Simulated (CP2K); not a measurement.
# B3LYP/6-31G(d) (spherical functions) run of C2H7BO (SMILES CCBO)

What is the energy change on altering one bond length of C2H7BO at B3LYP/6-31G* (spherical functions)? 

The calculation is run with CP2K 2026.2.

3 further runs of the same task are left out: 1 that didn't finish, 2 set aside as unsound or not needed.

**1. The system as given**

C2H7BO has 11 atoms, charge 0, and is taken as a singlet. As SMILES, `CCBO`. Geometry: relaxed at PBE0-D4/def2-TZVP. This is one conformer, not always the lowest.

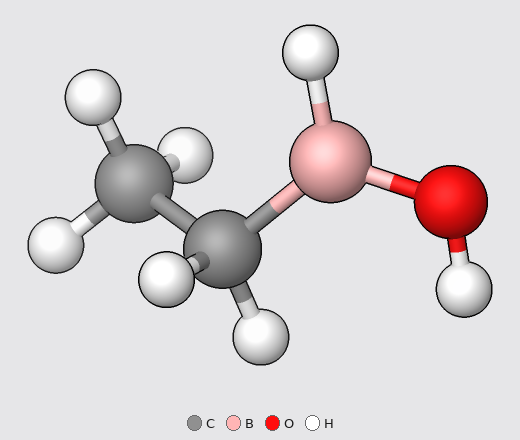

Viewed from a chosen angle; carbon grey, boron pink, oxygen red, hydrogen white.

**2. A single-point energy at B3LYP/6-31G(d) (spherical functions)**

File molecule.xyz:

```xyz
11

C     -0.556200     1.314000     0.194100
C     -0.148100    -0.126400     0.498700
B      0.844200    -0.749700    -0.545000
O      0.775200    -2.034600    -0.968200
H     -1.123600     1.378600    -0.737900
H     -1.178100     1.737200     0.986300
H      0.322300     1.954000     0.082400
H     -1.037300    -0.754700     0.640300
H      0.380300    -0.147700     1.464300
H      1.748300    -0.108300    -1.010000
H      0.038500    -2.519500    -0.584400
```

File job.inp:

```
&FORCE_EVAL
  METHOD QS
  &DFT
    BASIS_SET_FILE_NAME ./6_31gs.basis
    POTENTIAL_FILE_NAME POTENTIAL
    &QS
      METHOD GAPW
      EPS_DEFAULT 1.0E-10
    &END QS
    &MGRID
      CUTOFF 280
      REL_CUTOFF 50
      NGRIDS 4
    &END MGRID
    &POISSON
      PERIODIC NONE
      POISSON_SOLVER MULTIPOLE
    &END POISSON
    &SCF
      SCF_GUESS ATOMIC
      EPS_SCF 1.0E-07
      MAX_SCF 80
      ADDED_MOS 10
      &DIAGONALIZATION
        ALGORITHM STANDARD
      &END DIAGONALIZATION
      &MIXING
        METHOD DIRECT_P_MIXING
        ALPHA 0.4
      &END MIXING
    &END SCF
    &XC
      &XC_FUNCTIONAL
        &HYB_GGA_XC_B3LYP
        &END HYB_GGA_XC_B3LYP
      &END XC_FUNCTIONAL
      &HF
        FRACTION 0.2
        &SCREENING
          EPS_SCHWARZ 1.0E-10
        &END SCREENING
        &MEMORY
          MAX_MEMORY 1050
        &END MEMORY
      &END HF
    &END XC
    &PRINT
      &MOMENTS
        PERIODIC F
        REFERENCE COM
        MAX_MOMENT 1
      &END MOMENTS
      &MO ON
        ENERGIES T
        OCCUPATION_NUMBERS T
        NDIGITS 6
        &EACH
          QS_SCF 0
        &END EACH
        ADD_LAST NUMERIC
      &END MO
      &LOWDIN ON
      &END LOWDIN
      &HIRSHFELD OFF
      &END HIRSHFELD
    &END PRINT
  &END DFT
  &SUBSYS
    &CELL
      ABC 9.9 11.5 9.5
      PERIODIC NONE
    &END CELL
    &TOPOLOGY
      COORD_FILE_NAME molecule.xyz
      COORD_FILE_FORMAT XYZ
      &CENTER_COORDINATES
      &END CENTER_COORDINATES
    &END TOPOLOGY
    &KIND C
      BASIS_SET 6-31Gs
      POTENTIAL ALL
      LEBEDEV_GRID 194
      RADIAL_GRID 100
    &END KIND
    &KIND B
      BASIS_SET 6-31Gs
      POTENTIAL ALL
      LEBEDEV_GRID 194
      RADIAL_GRID 100
    &END KIND
    &KIND O
      BASIS_SET 6-31Gs
      POTENTIAL ALL
      LEBEDEV_GRID 194
      RADIAL_GRID 100
    &END KIND
    &KIND H
      BASIS_SET 6-31Gs
      POTENTIAL ALL
      LEBEDEV_GRID 194
      RADIAL_GRID 100
    &END KIND
  &END SUBSYS
&END FORCE_EVAL
&GLOBAL
  PROJECT_NAME job
  RUN_TYPE ENERGY
  PRINT_LEVEL MEDIUM
&END GLOBAL
```

Run with:

```bash
$ OMP_NUM_THREADS=1 cp2k.psmp -i job.inp -o job.out
```

Output:

```text
CP2K| version string:                                       CP2K version 2026.2
[...]
 GLOBAL| Method name                                                        CP2K
[...]
 GLOBAL| Run type                                                         ENERGY
[...]
 DFT| Spin restricted Kohn-Sham (RKS) calculation                            RKS
 DFT| Multiplicity                                                             1
[...]
 DFT| Charge                                                                   0
[...]
 FUNCTIONAL| HYB_GGA_XC_B3LYP:
[...]
 QS| Method:                                                                GAPW
[...]
 QS| Density cutoff [a.u.]:                                                140.0
[...]
 QS| Relative density cutoff [a.u.]:                                        25.0
[...]
                             - Atoms:                                         11
[...]
                             - Spherical basis functions:                     70
[...]
 Number of electrons:                                                         32
[...]
     1 P_Mix/Diag. 0.40E+00    7.1     0.80103174      -181.0757481541 -1.81E+02
[...]
    15 DIIS/Diag.  0.40E-07    4.8     0.00000003      -180.5450069858 -8.53E-14
  *** SCF run converged in    15 steps ***
[...]
  Overlap energy of the core charge distribution:               0.00001402468418
  Self energy of the core charge distribution:               -157.26126898686363
  Core Hamiltonian energy:                                    -23.72599988933144
  Hartree energy:                                              55.80870278698223
  Exchange-correlation energy:                                 -9.09930152173638
  Hartree-Fock Exchange energy:                                -5.00987675828065
[...]
                     Mulliken Population Analysis
 #  Atom  Element  Kind  Atomic population                           Net charge
       1     C        1          6.441650                             -0.441650
       2     C        1          6.392696                             -0.392696
       3     B        2          4.683152                              0.316848
       4     O        3          8.525890                             -0.525890
       5     H        4          0.856350                              0.143650
       6     H        4          0.858969                              0.141031
       7     H        4          0.847708                              0.152292
       8     H        4          0.885399                              0.114601
       9     H        4          0.853498                              0.146502
      10     H        4          1.057548                             -0.057548
      11     H        4          0.597140                              0.402860
 # Total charge                             32.000000                  0.000000
[...]
  Dipole moment [Debye]
    X= -0.1485460E+01 Y= -0.4644294E+00 Z=  0.1084307E+01  Total=      1.8968414
 ENERGY| Total FORCE_EVAL ( QS ) energy [hartree]           -180.545006985755037
[...]
```

It took 65 s on 1 thread of Intel Xeon at 2.50GHz (Skylake/Cascade Lake), shared host; peak memory 0.64 GiB.

**3. The distorted shape at the same level**

File qs.inp:

```
&GLOBAL
  PROJECT_NAME qs
  RUN_TYPE ENERGY
  PRINT_LEVEL MEDIUM
&END GLOBAL

&FORCE_EVAL
  METHOD Quickstep
  &DFT
    BASIS_SET_FILE_NAME ./6_31gs.basis
    POTENTIAL_FILE_NAME POTENTIAL
    CHARGE 0
    MULTIPLICITY 1
    &QS
      METHOD GAPW
      EPS_DEFAULT 1.0E-10
    &END QS
    &MGRID
      CUTOFF 280
      REL_CUTOFF 50
      NGRIDS 4
    &END MGRID
    &POISSON
      PERIODIC NONE
      POISSON_SOLVER MULTIPOLE
    &END POISSON
    &SCF
      SCF_GUESS ATOMIC
      EPS_SCF 1.0E-07
      MAX_SCF 80
      ADDED_MOS 5
      &DIAGONALIZATION
        ALGORITHM STANDARD
      &END DIAGONALIZATION
      &MIXING
        METHOD DIRECT_P_MIXING
        ALPHA 0.4
      &END MIXING
    &END SCF
    &XC
      &XC_FUNCTIONAL
        &HYB_GGA_XC_B3LYP
        &END HYB_GGA_XC_B3LYP
      &END XC_FUNCTIONAL
      &HF
        FRACTION 0.2
        &SCREENING
          EPS_SCHWARZ 1.0E-10
          SCREEN_ON_INITIAL_P F
        &END SCREENING
        &INTERACTION_POTENTIAL
          POTENTIAL_TYPE COULOMB
        &END INTERACTION_POTENTIAL
        &MEMORY
          MAX_MEMORY 1050
        &END MEMORY
      &END HF
    &END XC
    &PRINT
      &MOMENTS
        PERIODIC F
        REFERENCE COM
        MAX_MOMENT 1
      &END MOMENTS
      &MO ON
        ENERGIES T
        OCCUPATION_NUMBERS T
        NDIGITS 6
        &EACH
          QS_SCF 0
        &END EACH
        ADD_LAST NUMERIC
      &END MO
      &LOWDIN ON
      &END LOWDIN
      &HIRSHFELD OFF
      &END HIRSHFELD
    &END PRINT
  &END DFT
  &SUBSYS
    &CELL
      ABC [angstrom] 9.9 11.7 9.5
      PERIODIC NONE
    &END CELL
    &COORD
      C     -0.819735     1.122011     0.227608
      C     -0.411635    -0.318389     0.532208
      B      0.580665    -0.941689    -0.511492
      O      0.511665    -2.226589    -0.934692
      H     -1.387135     1.186611    -0.704392
      H     -1.441635     1.545211     1.019808
      H      0.322300     1.954000     0.082400
      H     -1.300835    -0.946689     0.673808
      H      0.116765    -0.339689     1.497808
      H      1.484765    -0.300289    -0.976492
      H     -0.225035    -2.711489    -0.550892
    &END COORD
    &TOPOLOGY
      &CENTER_COORDINATES
      &END CENTER_COORDINATES
    &END TOPOLOGY
    &KIND C
      BASIS_SET 6-31Gs
      POTENTIAL ALL
      LEBEDEV_GRID 194
      RADIAL_GRID 100
    &END KIND
    &KIND B
      BASIS_SET 6-31Gs
      POTENTIAL ALL
      LEBEDEV_GRID 194
      RADIAL_GRID 100
    &END KIND
    &KIND O
      BASIS_SET 6-31Gs
      POTENTIAL ALL
      LEBEDEV_GRID 194
      RADIAL_GRID 100
    &END KIND
    &KIND H
      BASIS_SET 6-31Gs
      POTENTIAL ALL
      LEBEDEV_GRID 194
      RADIAL_GRID 100
    &END KIND
  &END SUBSYS
&END FORCE_EVAL
```

Run with:

```bash
$ OMP_NUM_THREADS=1 cp2k.psmp -i qs.inp -o qs.out
```

Output, shortened:

```text
CP2K| version string:                                       CP2K version 2026.2
[...]
 GLOBAL| Method name                                                        CP2K
[...]
 GLOBAL| Run type                                                         ENERGY
[...]
 DFT| Spin restricted Kohn-Sham (RKS) calculation                            RKS
 DFT| Multiplicity                                                             1
[...]
 DFT| Charge                                                                   0
[...]
 FUNCTIONAL| HYB_GGA_XC_B3LYP:
[...]
 QS| Method:                                                                GAPW
[...]
 QS| Density cutoff [a.u.]:                                                140.0
[...]
 QS| Relative density cutoff [a.u.]:                                        25.0
[...]
                             - Atoms:                                         11
[...]
                             - Spherical basis functions:                     70
[...]
 Number of electrons:                                                         32
[...]
     1 P_Mix/Diag. 0.40E+00   10.8     0.80044982      -180.9529347190 -1.81E+02
[...]
    15 DIIS/Diag.  0.14E-06    4.4     0.00000009      -180.5090682187 -3.98E-13
  *** SCF run converged in    15 steps ***
[...]
  Overlap energy of the core charge distribution:               0.00001320483727
  Self energy of the core charge distribution:               -157.26126898686363
  Core Hamiltonian energy:                                    -23.95564173631437
  Hartree energy:                                              56.00781360544867
  Exchange-correlation energy:                                 -9.02997440388756
  Hartree-Fock Exchange energy:                                -4.98950355765097
[...]
                     Mulliken Population Analysis
 #  Atom  Element  Kind  Atomic population                           Net charge
       1     C        1          6.387142                             -0.387142
       2     C        1          6.389921                             -0.389921
       3     B        2          4.680536                              0.319464
       4     O        3          8.525069                             -0.525069
[...]
  Dipole moment [Debye]
    X= -0.1731973E+01 Y= -0.7400129E+00 Z=  0.1125675E+01  Total=      2.1941954
 ENERGY| Total FORCE_EVAL ( QS ) energy [hartree]           -180.509068218652004
[...]
```

Wall time 75 s (1 thread of Intel Xeon at 2.50GHz (Skylake/Cascade Lake), shared host); peak memory 0.64 GiB.

**4. Results**

At B3LYP/6-31G* (spherical functions):

```
                                                         quantity          value
                                        first shape: total energy  -180.54501 Eh
                                       first shape: dipole moment         1.90 D
                                         first shape: HOMO energy       -7.81 eV
                                         first shape: LUMO energy        0.45 eV
                                       first shape: HOMO–LUMO gap        8.25 eV
                                    distorted shape: total energy  -180.50907 Eh
                                   distorted shape: dipole moment         2.19 D
                                     distorted shape: HOMO energy       -7.86 eV
                                     distorted shape: LUMO energy        0.42 eV
                                   distorted shape: HOMO–LUMO gap        8.28 eV
energy change with the C1–H7 bond stretched from 1.093 to 1.420 Å       0.978 eV
```

What this shows: With the C1–H7 bond stretched from 1.093 to 1.420 Å the energy rises by 0.98 eV (22.6 kcal/mol). The first shape isn't relaxed at this level, so the change isn't measured from a minimum.
